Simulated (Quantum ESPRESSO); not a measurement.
# λ and ρ(T) of Os (P6_3/mmc) from pw.x, ph.x and EPW, part 3 of 5

Aim: the electron–phonon coupling and the phonon-limited resistivity of Os (P6_3/mmc), by Wannier interpolation to fine meshes.

Quantum ESPRESSO 7.5; DFT LDA, scalar-relativistic, plane waves, PseudoDojo 0.4.1 norm-conserving pseudopotentials.

So far. Step 3 (Ground state): The Fermi level lies at 26.65 eV and the pressure is 0.0053 GPa. Step 4 (Phonons on the coarse mesh): The lowest mode off the zone centre lies at 115 cm⁻¹ and the highest of all solved modes at 236 cm⁻¹, so the solved wavevectors are stable. The acoustic modes at the centre lie within 2.1 cm⁻¹ of zero before the sum rule is imposed.

## 7. Wannier functions and couplings

Projections Os s, p, d start 18 Wannier functions; states up to 2.5 eV over the Fermi level are frozen, and the projected functions are kept without the localisation step. Hamiltonian, force constants and couplings go to real space.

The input, epw1.in:

```
--
 &inputepw
    prefix='x',
    outdir='./tmp',
    dvscf_dir='./save',
    elph=.true.,
    etf_mem=1,
    nbndsub=18,
    bands_skipped='exclude_bands = 1-8',
    use_ws=.true.,
    vme='wannier',
    asr_typ='crystal',
    nk1=9,
    nk2=9,
    nk3=6,
    nq1=3,
    nq2=3,
    nq3=2,
    amass(1)=190.23,
    epwwrite=.true.,
    epwread=.false.,
    wannierize=.true.,
    num_iter=0,
    dis_win_max=66.65,
    dis_froz_max=29.151,
    proj(1)='Os:s;p;d',
    wdata(1)='dis_num_iter = 600',
    wdata(2)='guiding_centres = .true.',
    wdata(3)='num_print_cycles = 50',
    wdata(4)='dis_mix_ratio = 0.7',
    band_plot=.true.,
    filkf='path.dat',
    filqf='path.dat',
    fsthick=100.0,
    efermi_read=.true.,
    fermi_energy=26.6505,
 /
```

Run with:

```bash
> OMP_NUM_THREADS=1 mpirun -n 8 epw.x -nk 8 -in epw1.in > epw1.out
```

The log of the run:

```text
[the first part of the log is left out]
     Number of WS vectors for phonons       47
     Number of WS vectors for electron-phonon       47
     Maximum number of cores for efficient parallelization       94
     Inside velocity step 1
     Velocity matrix elements calculated
     Writing Hamiltonian, Dynamical matrix and EP vertex in Wann rep to file
     ===================================================================
     Memory usage:  VmHWM =       601Mb
                   VmPeak =      1094Mb
     ===================================================================
     Using q-mesh file: path.dat
     WARNING: q-point weigths do not add up to 1 [loadqmesh_serial]
     Size of q point mesh for interpolation:         50
     Using k-mesh file: path.dat
     WARNING: k-point weigths do not add up to 1 [loadkmesh_para]
     Size of k point mesh for interpolation:         50
     Fermi energy coarse grid =  26.650531 eV
     ===================================================================
     Fermi energy is read from the input file: Ef =  26.650500 eV
     ===================================================================
     Skipping    8 occupied bands:
     The Fermi level will be determined with  16.00000 electrons
              ibndmin =     1  ebndmin =    15.473 eV
              ibndmax =    18  ebndmax =    57.899 eV
     Number of ep-matrix elements per pool :        13608 ~=  106.31 Kb (@ 8 bytes/ DP)
     We only need to compute       50 q-points
     ===================================================================
     Memory usage:  VmHWM =       601Mb
                   VmPeak =      1094Mb
     ===================================================================
```

The job ended after 11 min (8 MPI ranks of Arm Neoverse V1, shared host).

Numbers from this step:

```yaml
r_m_s_error_of_the_interpolated_bands_from_2_ev_under_to_1_ev_over_the_fermi_level: 4.4 meV
largest_error_in_that_range: 17.3 meV
lowest_frequency_on_the_path: 0 cm⁻¹
```

Electronic bands along the path, in eV, zero at the Fermi level; # counts the bands kept:

```tsv
point	#5	#6	#7	#8	#9	#10	#11	#12
Γ	-2.95	-2.33	-2.33	-1.61	-1.61	0.05	1.74	1.74
M	-2.94	-2.67	-1.97	2.13	2.71	2.83	4.59	5.88
K	-3.56	-3.56	-1.42	1.51	1.51	2.12	5.38	5.38
Γ	-2.95	-2.33	-2.33	-1.61	-1.61	0.05	1.74	1.74
A	-3.39	-3.39	-3.39	-3.39	0.92	0.92	0.92	0.92
L	-1.26	-1.26	-0.15	-0.15	2.48	2.48	3.42	3.42
```

The same for Wannier interpolation:

```tsv
point	#5	#6	#7	#8	#9	#10	#11	#12
Γ	-2.95	-2.33	-2.33	-1.61	-1.61	0.05	1.74	1.74
M	-2.95	-2.68	-1.97	2.13	2.71	2.84	4.62	5.97
K	-3.56	-3.56	-1.42	1.51	1.51	2.12	5.46	5.46
Γ	-2.95	-2.33	-2.33	-1.61	-1.61	0.05	1.74	1.74
A	-3.39	-3.39	-3.39	-3.39	0.92	0.92	0.92	0.92
L	-1.26	-1.26	-0.17	-0.17	2.48	2.48	3.47	3.47
```

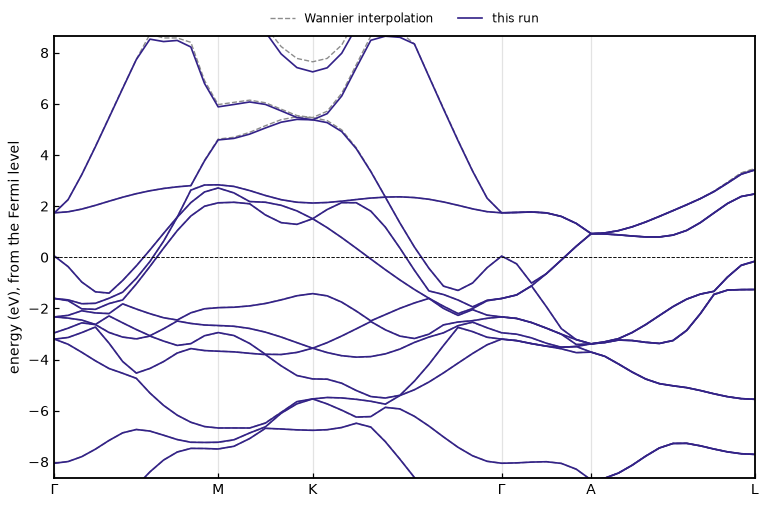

Electronic bands along the path; dashed: Wannier interpolation.

Phonon branches along the path, in cm⁻¹:

```tsv
point	branch 1	branch 2	branch 3	branch 4	branch 5	branch 6
Γ	0	0	0	160	160	233
M	132	138	157	197	215	223
K	145	145	187	188	188	236
Γ	0	0	0	160	160	233
A	120	120	120	120	180	180
L	155	155	174	174	234	234
```

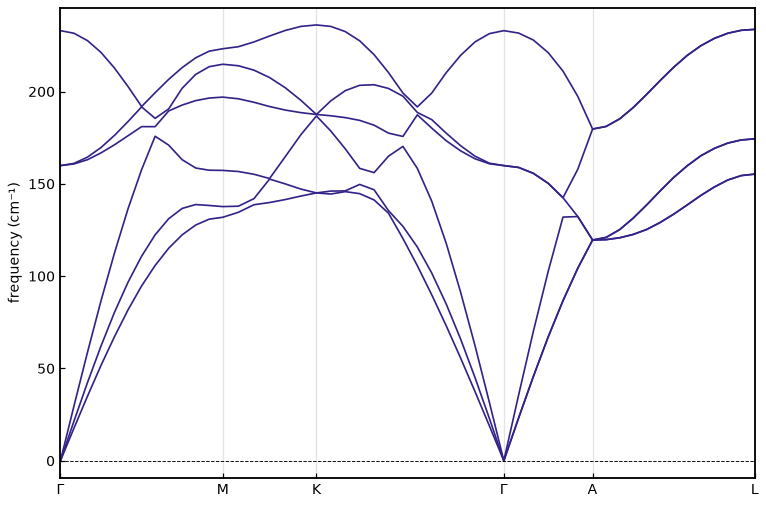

Phonon branches along the path.

Near the Fermi level the interpolated bands miss those of pw.x by 4 meV r.m.s. and 17 meV at most, each level matched to the nearest interpolated one; the r.m.s. value is under the 60 meV set for going on.

## 8. Coupling and Tc: fine k 16×16×8, q 8×8×4, width 0.15 eV, window 0.61 eV

The couplings are interpolated to a fine mesh near the Fermi level; their sum gives α²F and λ, and the linearised gap equation gives Tc.

The input, a2f-1.in:

```
--
 &inputepw
    prefix='x',
    outdir='./tmp',
    dvscf_dir='./save',
    elph=.true.,
    etf_mem=1,
    nbndsub=18,
    bands_skipped='exclude_bands = 1-8',
    use_ws=.true.,
    vme='wannier',
    asr_typ='crystal',
    nk1=9,
    nk2=9,
    nk3=6,
    nq1=3,
    nq2=3,
    nq3=2,
    amass(1)=190.23,
    epwwrite=.false.,
    epwread=.true.,
    wannierize=.false.,
    nkf1=16,
    nkf2=16,
    nkf3=8,
    nqf1=8,
    nqf2=8,
    nqf3=4,
    mp_mesh_k=.true.,
    ephwrite=.true.,
    eliashberg=.true.,
    liso=.true.,
    limag=.true.,
    tc_linear=.true.,
    tc_linear_solver='lapack',
    fsthick=0.61,
    degaussw=0.15,
    degaussq=0.5,
    nqstep=500,
    muc=0.13,
    wscut=0.3,
    nsiter=500,
    nstemp=7,
    temps=0.5 1.0 2.0 4.0 8.0 16.0 32.0,
 /
```

Run with:

```bash
> OMP_NUM_THREADS=1 mpirun -n 8 epw.x -nk 8 -in a2f-1.in > a2f-1.out
```

The log of the run:

```text
[the first part of the log is left out]
            Electron smearing (eV) =    0.150000000000000D+00
                 Fermi window (eV) =    0.610000000000000D+00
     Finish writing .ephmat files
     ===================================================================
     Memory usage:  VmHWM =       124Mb
                   VmPeak =       600Mb
     ===================================================================
     Finish writing dos file x.dos
     Finish writing phdos files x.phdos and x.phdos_proj
     ===================================================================
     Solve isotropic Eliashberg equations
     ===================================================================
     Finish reading freq file
                  Fermi level (eV) =     2.6681644128E+01
     DOS(states/spin/eV/Unit Cell) =     3.9715464892E-01
            Electron smearing (eV) =     1.5000000000E-01
                 Fermi window (eV) =     6.1000000000E-01
     Nr irreducible k-points within the Fermi shell =        70 out of       150
           3 bands within the Fermi window
     Finish reading egnv file
     Max nr of q-points =       144
     Finish reading ikmap files
     Start reading .ephmat files
     Finish reading .ephmat files
     a2f file is not found to estimate initial gap: calculating a2f files
     Finish reading a2f file
     Electron-phonon coupling strength =    0.4104857
     Estimated Tc using McMillan expression =   0.4969 K for muc =   0.1300
     Estimated Tc using Allen-Dynes modified McMillan expression =   0.5034 K
     Estimated Tc using SISSO machine learning model =   0.5461 K
     Estimated w_log =  19.3123 meV
     Estimated BCS superconducting gap using McMillan Tc =   0.0754 meV
     WARNING WARNING WARNING
     The code may crash since tempsmin =    0.500 K is larger than McMillan Tc =     0.497 K
     Start: Solving (isotropic) linearized Eliashberg equation with solver = lapack
     For the first Temp.    0.50  K
       Total number of frequency points nsiw(     1) =   1108
       Cutoff frequency wscut =     0.3001
     Superconducting transition temp. Tc is the one which has Max. eigenvalue close to 1
      -----------------------------------------------------------------
             Temp.       Max.         nsiw     wscut    Nr. of iters
             (K)       eigenvalue    (itemp)   (eV)      to Converge
      -----------------------------------------------------------------
             0.50      1.2177601     1108      0.3001        1
             1.00      1.0280147      554      0.3002        1
             2.00      0.8398470      277      0.3005        1
             4.00      0.6542260      139      0.3021        1
             8.00      0.4716146       69      0.3010        1
            16.00      0.2963896       35      0.3075        1
            32.00      0.1372292       17      0.3032        1
      -----------------------------------------------------------------
     Finish: Solving (isotropic) linearized Eliashberg equation
```

Run time: 82 s. Hardware: 8 MPI ranks.

Numbers from this step:

```yaml
coupling_constant_lambda: 0.4105
log_mean_phonon_energy_omega_log: 19.31 meV
density_of_states_at_the_fermi_level: 0.3972 states/eV a spin and cell
fermi_level_on_the_fine_mesh: 26.68 eV
```

The a2F has structure finer than the step of the table below, so its rows give means over 2 meV, whole bins alone (the curve runs from 0.064 to 31.8 meV). Peaks (meV: height): 17.2: 0.399, 19.5: 0.541, 23.6: 0.349, 26.7: 0.343.

The a2F by phonon energy; means over each step:

```tsv
phonon energy (meV)	a2F
4	5.9e-6
6	0.0165
8	0.00861
10	0.0342
12	0.0270
14	0.0573
16	0.149
18	0.328
20	0.413
22	0.280
24	0.242
26	0.261
28	0.230
30	0.0146
```

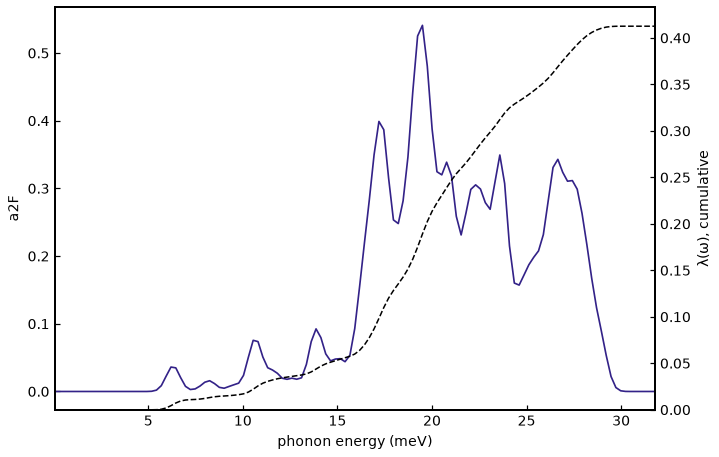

A2F against phonon energy. The dashed line is the running λ.

λ = 0.410 and ħω_log = 19.3 meV. The eigenvalue passes 1 near 1.1 K.

## 9. Resistivity: fine k 20×20×10, q 10×10×5, adaptive width, window 0.32 eV

The Boltzmann equation is solved by iteration on a fine mesh; only states within the window around the Fermi level enter.

The input, bte-1.in:

```
--
 &inputepw
    prefix='x',
    outdir='./tmp',
    dvscf_dir='./save',
    elph=.true.,
    etf_mem=1,
    nbndsub=18,
    bands_skipped='exclude_bands = 1-8',
    use_ws=.true.,
    vme='wannier',
    asr_typ='crystal',
    nk1=9,
    nk2=9,
    nk3=6,
    nq1=3,
    nq2=3,
    nq3=2,
    amass(1)=190.23,
    epwwrite=.false.,
    epwread=.true.,
    wannierize=.false.,
    nkf1=20,
    nkf2=20,
    nkf3=10,
    nqf1=10,
    nqf2=10,
    nqf3=5,
    mp_mesh_k=.true.,
    scattering=.true.,
    iterative_bte=.true.,
    epmatkqread=.false.,
    assume_metal=.true.,
    int_mob=.false.,
    carrier=.false.,
    ngaussw=-99,
    mob_maxiter=200,
    broyden_beta=0.7,
    fsthick=0.32,
    degaussw=0.0,
    nstemp=6,
    temps=150 200 273 300 400 500,
    restart=.false.,
    selecqread=.false.,
 /
```

Run with:

```bash
> OMP_NUM_THREADS=1 mpirun -n 8 epw.x -nk 8 -in bte-1.in > bte-1.out
```

The log of the run:

```text
[the first part of the log is left out]
     =============================================================================================
     Start solving iterative Boltzmann Transport Equation
     =============================================================================================
     Iteration number:         1
     =============================================================================================
       Temp     Fermi        DOS        Population SR                 Conductivity
        [K]      [eV]    [states/Ry] [carriers per cell]               [Ohm.cm]^-1
     =============================================================================================
      150.000  26.6851   0.13050E+01  -0.21760E-13    0.167855E+06   -0.396408E-10    0.000000E+00
                                      -0.11102E-15   -0.404580E-10    0.167855E+06    0.000000E+00
                                       0.00000E+00    0.000000E+00    0.000000E+00    0.153243E+06
      200.000  26.6857   0.69206E+00  -0.35527E-14    0.130549E+06   -0.301687E-10    0.000000E+00
                                       0.71054E-14   -0.319416E-10    0.130549E+06    0.000000E+00
                                       0.00000E+00    0.000000E+00    0.000000E+00    0.131132E+06
      273.000  26.6843   0.27085E+01  -0.88818E-14    0.103454E+06   -0.219933E-10    0.000000E+00
                                      -0.71054E-14   -0.224607E-10    0.103454E+06    0.000000E+00
                                       0.00000E+00    0.000000E+00    0.000000E+00    0.109494E+06
      300.000  26.6833   0.56414E+01   0.33307E-14    0.966743E+05   -0.220313E-10    0.000000E+00
                                      -0.33307E-14   -0.211207E-10    0.966743E+05    0.000000E+00
                                       0.00000E+00    0.000000E+00    0.000000E+00    0.103151E+06
      400.000  26.6793   0.11042E+02   0.42188E-14    0.793807E+05   -0.168901E-10    0.000000E+00
                                       0.17764E-14   -0.171412E-10    0.793807E+05    0.000000E+00
                                       0.00000E+00    0.000000E+00    0.000000E+00    0.860331E+05
      500.000  26.6755   0.25125E+01   0.26645E-14    0.690418E+05   -0.151744E-10    0.000000E+00
                                      -0.17764E-14   -0.141788E-10    0.690418E+05    0.000000E+00
                                       0.00000E+00    0.000000E+00    0.000000E+00    0.756581E+05
                                                      0.167855E+06    Max error
     [...]
     Iteration number:        21
     =============================================================================================
       Temp     Fermi        DOS        Population SR                 Conductivity
        [K]      [eV]    [states/Ry] [carriers per cell]               [Ohm.cm]^-1
     =============================================================================================
      150.000  26.6851   0.13050E+01  -0.14322E-13    0.175299E+06   -0.432455E-10    0.000000E+00
                                       0.00000E+00   -0.396997E-10    0.175299E+06    0.000000E+00
                                       0.00000E+00    0.000000E+00    0.000000E+00    0.157755E+06
      200.000  26.6857   0.69206E+00  -0.37748E-14    0.136191E+06   -0.310828E-10    0.000000E+00
                                      -0.68834E-14   -0.301964E-10    0.136191E+06    0.000000E+00
                                       0.00000E+00    0.000000E+00    0.000000E+00    0.135320E+06
      273.000  26.6843   0.27085E+01  -0.12657E-13    0.107387E+06   -0.233091E-10    0.000000E+00
                                       0.22204E-15   -0.229109E-10    0.107387E+06    0.000000E+00
                                       0.00000E+00    0.000000E+00    0.000000E+00    0.113234E+06
      300.000  26.6833   0.56414E+01  -0.15543E-14    0.100220E+06   -0.203000E-10    0.000000E+00
                                      -0.35527E-14   -0.225161E-10    0.100220E+06    0.000000E+00
                                       0.00000E+00    0.000000E+00    0.000000E+00    0.106676E+06
      400.000  26.6793   0.11042E+02  -0.64393E-14    0.821173E+05   -0.173074E-10    0.000000E+00
                                      -0.22204E-15   -0.161578E-10    0.821173E+05    0.000000E+00
                                       0.00000E+00    0.000000E+00    0.000000E+00    0.889081E+05
      500.000  26.6755   0.25125E+01   0.24425E-14    0.714211E+05   -0.154929E-10    0.000000E+00
                                      -0.37748E-14   -0.164365E-10    0.714211E+05    0.000000E+00
                                       0.00000E+00    0.000000E+00    0.000000E+00    0.781060E+05
                                                      0.516986E-06    Max error
```

Elapsed: 2.1 min, on 8 MPI ranks.

Numbers from this step:

```yaml
iterations: 21
resistivity_at_300_k: 9.777 μΩ cm
```

Resistivity, by row:

```tsv
T (K)	rho_xx (μΩ cm)	rho_yy	rho_zz	relaxation-time approximation, mean of the axes (μΩ cm)
150	5.705	5.705	6.339	5.246
200	7.343	7.343	7.39	6.543
273	9.312	9.312	8.831	8.211
300	9.978	9.978	9.374	8.792
400	12.18	12.18	11.25	10.71
500	14	14	12.8	12.26
```

ρ(300 K) = 9.78 μΩ cm, mean of the axes; the relaxation-time start gave 8.79. One mesh does not show convergence. The largest adaptive width printed is 0.58 eV, against a window of 0.32 eV outside which no state is counted.

(Part 3 of 5 ends here.)

[The logs of pw.x and epw.x are selected lines.]

[Logs are printed without paths, hosts, clocks, repeated set-up lines and the standing remarks that a program may print on its own settings, such as how far it seeks lower states.]

[Hosts, paths, dates, database ids (printed as entryN), source tags and the programs' standing remarks are cut or masked in the printed files.]
